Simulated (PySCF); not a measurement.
**C4H11GeNSi: density, localisation and related maps**

```xyz
18

C     3.7344    1.3020    0.5777
C     3.0339    0.5664   -0.0671
Si    1.9063   -0.5346   -1.0397
Ge   -0.3214    0.0960   -0.6164
C    -0.5998    1.6464    0.6139
N    -1.1881   -1.4197   -0.0394
C    -2.6111   -1.4044    0.2361
H     4.3538    1.9419    1.1395
H     2.2763   -0.3809   -2.4513
H     2.1863   -1.9096   -0.6057
H    -1.1463    0.4202   -1.8616
H    -1.6540    1.7719    0.8489
H    -0.2419    2.5657    0.1607
H    -0.0569    1.4995    1.5451
H    -0.7032   -1.9490    0.6738
H    -2.8687   -0.9363    1.1947
H    -3.1053   -0.8449   -0.5576
H    -3.0031   -2.4244    0.2366
```

Geometry: GFN2-xTB.

Computed with PBE0/def2-SVPD, SCF density, gas phase in PySCF.

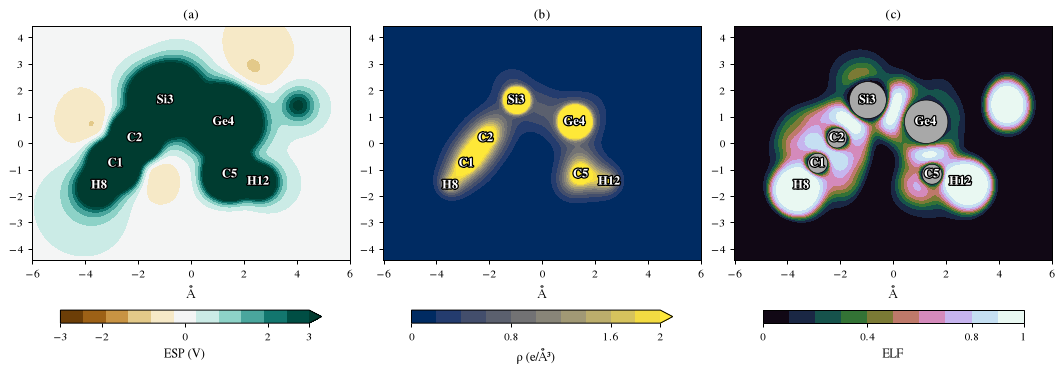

Figure 1. (a) molecular electrostatic potential; (b) total electron density; (c) electron localisation function on the plane of atoms Si3, Ge4 and C5. Grey discs cover the atomic cores in the ELF map.

> What do the fields say about this system?

The section cuts through C, Si, Ge and H sites. C–C (1.20 Å): ρ at the midpoint is about 2.7 e/Å³; the ELF peaks at about 0.85 between the atoms (a multiple bond). C–Si (1.85 Å): the density is about 0.92 e/Å³ at the midpoint; the ELF peaks at about 0.95 between the atoms; localised, covalent bonding. C–Ge (2.00 Å): ρ is about 0.82 e/Å³ halfway; the ELF peaks at about 0.95 in the valence shell of C, 0.7 Å from its nucleus, and is about 0.70 at the midpoint. Si–Ge (2.35 Å): the density is about 0.64 e/Å³ at the midpoint; the ELF peaks at about 0.95 between the atoms, as expected for a shared electron pair. In this plane, outside the dense part of the molecule, the potential is most negative (−0.9 V) near N6, which lies off the plane.

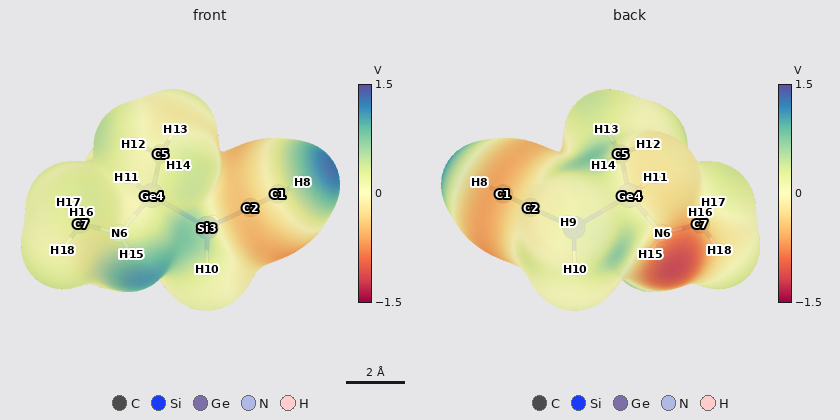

Figure 2. The molecular electrostatic potential painted on the density surface at 0.001 e/bohr³, seen from the front and from behind; the colour scale runs from red (negative) to blue (positive).

> Which sites attract a positive test charge, and which a negative one?

A positive charge is drawn to the negative regions and a negative charge to the positive ones. The most negative region (about −1.2 V) lies over N6, the most positive (about +1.3 V) over H8. N6 is a likely acceptor of a hydrogen bond.

Run time: the TDDFT PBE0/def2-SVPD run behind this (18 atoms in its input) took 2.3 min on one thread of Arm Neoverse N1, with a peak memory of 1 GiB. The host was shared, so the time is rough.
